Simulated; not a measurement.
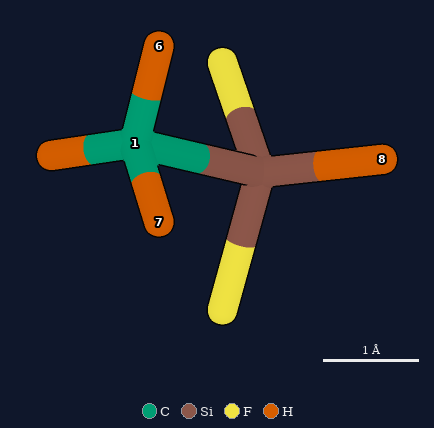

The structure (stick view, seen at an oblique angle; atoms are numbered from 1 in the order of the input).

Run report: CH₄F₂Si (charge +1), single-point calculation

The run: single-point calculation of CH₄F₂Si, charge +1, multiplicity 2. Method and program: SVWN5/def2-SVP, UKS.

The geometry was optimised with PBE0/def2-SVP.

**Input file**
```yaml
crystal:
  periodic: [false, false, false]
  atoms:
    - {symbol: C, position_ang: [-0.452035, 0.981492, -0.161214]}
    - {symbol: Si, position_ang: [0.410779, -0.905599, 0.168406]}
    - {symbol: F, position_ang: [1.949653, -0.573758, 0.176695]}
    - {symbol: F, position_ang: [-0.074472, -1.720227, -1.088269]}
    - {symbol: H, position_ang: [0.088416, 1.085027, -1.120205]}
    - {symbol: H, position_ang: [-0.086593, 1.560076, 0.699335]}
    - {symbol: H, position_ang: [-1.525181, 0.745370, -0.199369]}
    - {symbol: H, position_ang: [-0.218466, -1.229382, 1.468722]}
basis:
  gaussian: {orbitals: def2-SVP}
magnetization: {spin_polarized: true, initial_magnetization: 1}
hamiltonian: {xc: {name: SVWN5}}
total_charge: 1
```

Run on 1 thread of Arm Neoverse V1, 24 GiB of memory available, shared host.

Run as:
```bash
dft run job.yaml --threads 1 --pin off --max-ram 3480MiB --events-out events.jsonl --progress --plain --runs-dir runs
```

**What the program printed**
```
Functional definition: SVWN5
  name "SVWN5"
  exchange = slater_x
  correlation = vwn5_c
882 factors; their error is unknown
mean field evaluation 1: about -14305.7165 eV, gradient 6.6e1 eV
mean field evaluation 2: about -14237.7784 eV, gradient 1.5e2 eV
mean field evaluation 4: about -14320.8250 eV, gradient 1.6e1 eV
mean field evaluation 8: about -14322.0776 eV, gradient 1.2e-1 eV
mean field evaluation 16: about -14322.0203 eV, gradient 2.1e-4 eV
mean field -14322.02034848 eV, -526.3245399925 hartree, gradient 5.3e-6 eV, S^2 0.751531; 0 other end points of the search recorded, 0 dependent functions left out
reference -14322.02037398 eV, -526.3245409297 hartree; 21, 20 occupied and 59, 60 virtual orbitals, 882 factors
Total energy: -14322.02037398 eV, -526.3245409297 hartree
```

**Key numbers**

```json
{"quantity": "outcome", "value": "converged"}
{"quantity": "total energy", "value": "−526.324541 hartree"}
{"quantity": "basis functions", "value": "80"}
{"quantity": "⟨S²⟩", "value": "0.752"}
{"quantity": "SCF solution under orbital rotations", "value": "stable"}
{"quantity": "wall time", "value": "1.5 s"}
{"quantity": "peak memory", "value": "0.11 GiB"}
```
